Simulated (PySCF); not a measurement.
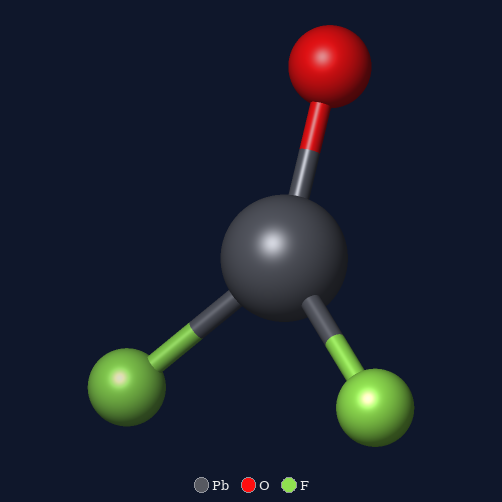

Computed geometry: PBE0/def2-TZVP with core potentials optimisation. Method: RKS-based PBE0, Pb def2-TZVP with ECP60, O def2-TZVP, F def2-TZVP; scalar-relativistic core potentials; density fitting (PySCF 2.14.0).

Q: Estimate the harmonic zero-point energy.

A: 13.3 kJ/mol.

Q: Give the mean static polarisability at this level.

A: 38.9 bohr³.

Q: Give the HOMO energy (Kohn–Sham orbital) at this level.

A: −9.17 eV.

Q: Give the HOMO–LUMO gap at this level.

A: 4.64 eV.

The PySCF run behind this (4 atoms in its input) took 56 s of wall time on 4 threads of Arm Neoverse V1. The host was shared, so the time is rough.
